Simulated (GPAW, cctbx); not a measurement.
## BaLiReBiO6: deformation density and structure factors from DFT

Aim: compute the bonding part of the density of BaLiReBiO6, find which reflections carry it, and see how it biases an ordinary refinement.

The start was made by putting kin elements into a known structure type; the compound need not exist, or be stable, in this form. All numbers below are calculated.

### 1. Find the equilibrium geometry

The density hangs on the geometry, so cell and atoms are relaxed first, with the symmetry held. The cutoff is set higher than for the density because stress converges slowly with plane waves.

Settings: GPAW 26.7.0, PBE, 900 eV, 3×3×3 k-points, Fermi–Dirac width 0.05 eV, BFGS to 0.03 eV/Å.

```text
cell
1.0
     0.000000000    4.126500000    4.126500000
     4.126500000    0.000000000    4.126500000
     4.126500000    4.126500000    0.000000000
Bi Re Ba O Li
1 1 1 6 1
Direct
0.000000000 0.000000000 0.000000000
0.500000000 0.500000000 0.500000000
0.750000000 0.750000000 0.750000000
0.264600000 0.264600000 0.735400000
0.735400000 0.735400000 0.264600000
0.264600000 0.735400000 0.264600000
0.735400000 0.264600000 0.735400000
0.264600000 0.735400000 0.735400000
0.735400000 0.264600000 0.264600000
0.250000000 0.250000000 0.250000000
```

```console
$ OMP_NUM_THREADS=1 mpirun -n 4 gpaw python run.py > gpaw.log
```

```text
BFGS:    0      -67.479180        2.207084
BFGS:    1      -67.824020        1.038291
BFGS:    2      -67.979312        0.981483
BFGS:    3      -68.029819        0.905222
BFGS:    4      -68.284636        0.283399
BFGS:    5      -68.314078        0.022496
cell  5.9996 5.9996 5.9996  60.00 60.00 60.00
volume 152.707 A^3, largest force 0.014 eV/A, largest stress 0.24 GPa
```

After 5 steps the volume has changed by +8.7 % and the energy by -0.835 eV; the largest stress left is 0.24 GPa. It took 92 s on 4 cores of Arm Neoverse V2 (shared host), peak memory 1.6 GiB.

Relaxed structure: F-43m (no. 216), a = 8.4848 Å, b = 8.4848 Å, c = 8.4848 Å, α = 90.00°, β = 90.00°, γ = 90.00°.

| atom | mult. | x | y | z |
| --- | --- | --- | --- | --- |
| Bi1 | 4 | 0 | 0 | 0 |
| Re1 | 4 | 1/2 | 0 | 0 |
| Ba1 | 4 | 1/4 | 3/4 | 3/4 |
| O1 | 24 | 1/2 | 0.2263 | 0 |
| Li1 | 4 | 1/4 | 1/4 | 3/4 |

### 2. Density and charge transfer

X-rays see the whole electron density, so the PAW density is rebuilt with its core regions. Subtracting spherical free atoms from the same code cancels the cores and leaves the deformation density Δρ, the part due to bonding.

Settings: PBE, 550 eV, 4×4×4 k-points, Fermi–Dirac width 0.05 eV; primitive cell of 10 atoms.

```console
$ OMP_NUM_THREADS=1 mpirun -n 4 gpaw python run.py > gpaw.log
```

```text
|iter:   1|       0s |  -76.685035 | -0.02 |       |
|iter:   2|       1s |  -73.571864 | -1.14 | -0.84 |
|iter:   3|       2s |  -67.082468 | -0.40 | -0.92 |
...
|iter:  10|       9s |  -67.098020c| -6.32 | -4.34c|
|iter:  11|      11s |  -67.098021c| -6.91 | -4.95c|
|iter:  12|      12s |  -67.098021c| -7.51c| -5.25c|
```

```text
grid (70, 70, 70)  electrons 265.000  moved by bonding 2.673 e
deformation density beyond 0.5 A of the nuclei: max 0.274, min -0.199 e/A^3
atom        x       y       z   Voronoi charge  moment
Bi1    0.0000  0.0000  0.0000      0.566       0.00
Re2    0.5000  0.5000  0.5000      0.635       0.00
Ba3    0.2500  0.2500  0.2500      0.118       0.00
O 4    0.7263  0.2737  0.7263     -0.286       0.00
O 5    0.2737  0.7263  0.2737     -0.286       0.00
O 6    0.2737  0.2737  0.7263     -0.286       0.00
O 7    0.7263  0.7263  0.2737     -0.286       0.00
O 8    0.2737  0.7263  0.7263     -0.286       0.00
O 9    0.7263  0.2737  0.2737     -0.286       0.00
Li10   0.7500  0.7500  0.7500      0.397       0.00
mean inner potential of superposed free atoms 18.304 V
total magnetic moment 0.000 muB
```

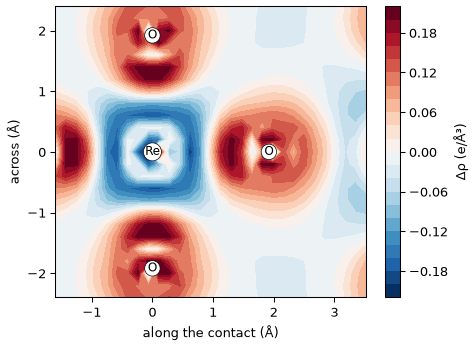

Deformation density in a plane through the shortest contact of the Re atom at the origin; red gains electrons, blue loses them.

O gains most (-0.29 e) and Re loses most (+0.64 e); O is the most electronegative element, but the order of the others doesn't follow electronegativity. Such charges fall far short of formal ones, since overlapping free atoms already put density on their neighbours. Along the shortest contact from the Re atom at the map's origin, Re–O at 1.92 Å, Δρ is +0.04 e/Å³ at the midpoint and highest, +0.27, 1.34 Å from Re (points within 0.5 Å of a nucleus left out): little sits at the middle, as in a polar contact, whose build-up shifts to the more electronegative atom. At the midpoints of other shortest contacts it is -0.03 (Bi–O, 2.32 Å), -0.03 (O–O, 2.71 Å), -0.01 (O–Li, 3.01 Å) and 0.00 (Ba–O, 3.01 Å) e/Å³. Point values carry grid noise of about 0.01 e/Å³. The run needed 12 iterations, 21 s.

### 3. From the density to structure factors

The Fourier components of Δρ, added to those of the free atoms, give the static X-ray structure factors; the Mott–Bethe relation turns them into the Fourier components V of the potential that fast electrons feel.

```text
static structure factors of the conventional cell: F in electrons, V (Mott-Bethe) in volts
   h  k  l      d  |F| table  |F| free   |F| DFT   change   |V| free  |V| DFT  change %
   1  1  1  4.8987   195.173   195.505   196.314    0.809     2.987    2.832     -5.2
   0  2  0  4.2424   436.548   435.766   436.523    0.757     3.655    3.552     -2.8
   0  2  2  2.9998   704.443   704.495   700.840   -3.655     7.101    7.348      3.5
   1  3  1  2.5583   175.794   175.857   176.180    0.323     1.965    1.952     -0.7
   2  2  2  2.4494   220.034   220.507   213.824   -6.684     0.361    0.060    -83.3
   0  4  0  2.1212   802.101   801.098   805.617    4.519     8.368    8.215     -1.8
   1  3  3  1.9465   166.225   166.455   166.922    0.466     1.696    1.679     -1.0
   0  4  2  1.8973   359.003   358.252   359.612    1.361     2.526    2.489     -1.5
   2  4  2  1.7320   607.520   607.240   606.606   -0.634     4.307    4.321      0.3
   3  3  3  1.6329   161.153   161.406   161.904    0.498     1.624    1.609     -0.9
   1  5  1  1.6329   147.220   147.333   147.248   -0.085     1.382    1.383      0.0
   0  4  4  1.4999   687.760   687.269   687.760    0.491     5.919    5.911     -0.1
   1  5  3  1.4342   139.509   139.606   139.447   -0.159     1.130    1.133      0.2
   2  4  4  1.4141   315.800   315.451   315.402   -0.049     1.880    1.880      0.0
```

The largest X-ray change is -6.68 e on 222, 3.0 % of |F|. For electrons V goes as (Z − F)/g², so a change of F counts against Z − F, which is small at low angle and wherever the atoms' terms cancel: |V| of 222 moves by -83.3 % (0.36 to 0.06 V) against -3.0 % in |F|. These compare absolute values; so weak a component may also change sign. The tabulated Hartree–Fock atoms differ from the free DFT atoms by up to 1.00 e, so the choice of reference atom matters too.

### 4. The functional ladder

The same geometry is run with other functionals, to see whether the bonding signal is larger than the spread between approximations. Free atoms are LDA for LDA and PBE otherwise; meta-GGAs and hybrids keep PBE cores. Any other changed setting is in the row's label.

```csv
run,ΔF 222 (e),ΔF 040 (e),ΔF 022 (e),q(O) (e),moved (e),time
PBE,-6.684,+4.519,-3.655,-0.286,2.673,21 s
LDA,-6.321,+4.157,-3.586,-0.279,2.537,20 s
r2SCAN,-7.025,+4.961,-3.995,-0.308,2.909,45 s
```

At the base's settings ΔF(222) spans -7.025 to -6.321 e, a spread of 11 % of the PBE value; over the three listed reflections the spread is at most 18 %, so sign and size hold across the functionals. Times are from shared hosts.

### 5. What a spherical-atom refinement makes of it

Routine crystallography fits spherical atoms. To see the bias, intensities are simulated from tabulated atoms plus the DFT change ΔF, so that bonding alone can misfit (9840 reflections of the full sphere, merged to the counts below, to 0.4 Å, 0.5 % proportional noise plus counting noise, assumed isotropic U as listed, Δρ smeared by the mean U) and refined with cctbx over different ranges.

```csv
range,data,R1,GooF,U Bi1 (true 0.0063),U Re1 (true 0.0066),U Ba1 (true 0.0074),U O1 (true 0.0137),largest shift (Å),"Δρ max, min (e/Å³)"
all data,542,0.0031,1.04,0.0063,0.0066,0.0074,0.0138,0.0001,"0.30, -0.22"
"low resolution, d > 0.84",78,0.0027,1.53,0.0064,0.0064,0.0074,0.0136,0.0003,"0.13, -0.10"
"high order, d < 0.75",442,0.0034,0.94,0.0063,0.0066,0.0074,0.0138,0.0008,"0.24, -0.16"
"occupancies free, d > 0.7",123,0.0021,1.13,0.0062,0.0067,0.0073,0.0153,0.0006,"0.12, -0.11"
```

With all data GooF is 1.04, diluted by the many high-angle data; the misfit shows at low resolution; the top residual peak lies 1.42 Å from Li and 2.24 Å from O. No U is off by more than 3 s.u. at low resolution. With Bi1 held at 1 and the scale free, the other occupancies refine to Re1 1.006(0.006), Ba1 1.002(0.003), O1 1.037(0.006) and Li1 0.969(0.032), on sites that are all full: they absorb part of the misfit, and only ratios to the fixed site mean anything.

### 6. Answer

Bonding moves 2.67 e in the primitive cell of BaLiReBiO6 and changes the structure factors of the conventional cell in the table above by at most 6.68 e (222, 3.0 %). The shortest bond, Re–O, has Δρ = +0.04 e/Å³ at its midpoint, low for a shared bond; with the charge transfer this is a polar contact. At the base's settings ΔF(222) spans -7.025 to -6.321 e, a spread of 11 % of the PBE value; over the three listed reflections the spread is at most 18 %, so sign and size hold across the functionals. With all data GooF is 1.04, diluted by the many high-angle data. Limits: static density, frozen cores, no spin–orbit coupling.

[Outputs are excerpts: Python notices, other lines and further rows are left out; steps that failed or that the build refused (PBEsol, TPSS) are not shown.]

[Logs are printed without paths, hosts, clocks, repeated set-up lines and the standing remarks that a program may print on its own settings, such as how far it seeks lower states.]
